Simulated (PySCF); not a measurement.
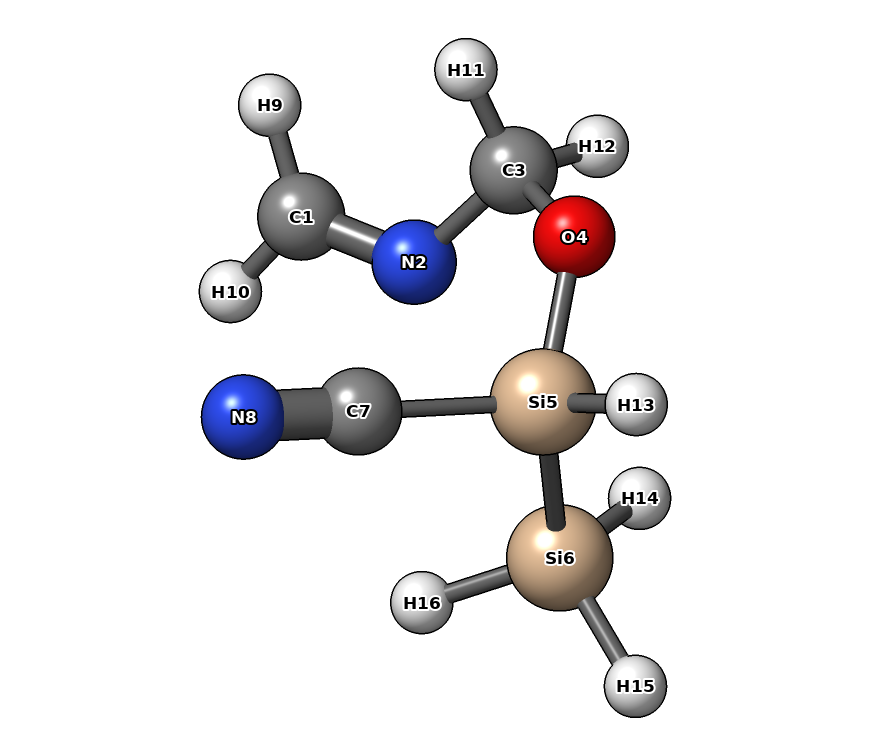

The thickness of each stick grows with its Mayer bond order. Computed geometry: GFN2-xTB optimisation. No frequency run is at hand to confirm it as a minimum. Computed with PBE0/pcSseg-1 (PySCF 2.14.0).

### Which bond between heavy atoms has the highest Mayer bond order?

C7–N8, 2.93, at a length of 1.147 Å.

### Which bond between heavy atoms has the lowest Mayer bond order?

Si5–C7, 0.77, at 1.881 Å.

List the Mayer bond orders of C1–N2, N2–C3, C3–O4, O4–Si5, Si5–Si6, Si5–C7, C7–N8 (bonds between heavy atoms, one of each equivalent set).

```csv
bond,Mayer order,length (Å)
C1–N2,1.97,1.250
N2–C3,0.94,1.429
C3–O4,0.92,1.379
O4–Si5,0.94,1.641
Si5–Si6,0.91,2.306
Si5–C7,0.77,1.881
C7–N8,2.93,1.147
```

The geometry is semi-empirical. Around Si such bond lengths and angles can be off by a tenth of an ångström or more and by several degrees, and values that hang on the shape move with them.

Timing: the PBE0/pcSseg-1 NMR shielding run behind this (16 atoms in its input) took 32 s (wall time) on one thread of Arm Neoverse V1, with a peak memory of 0.8 GiB. The host was shared with other jobs.
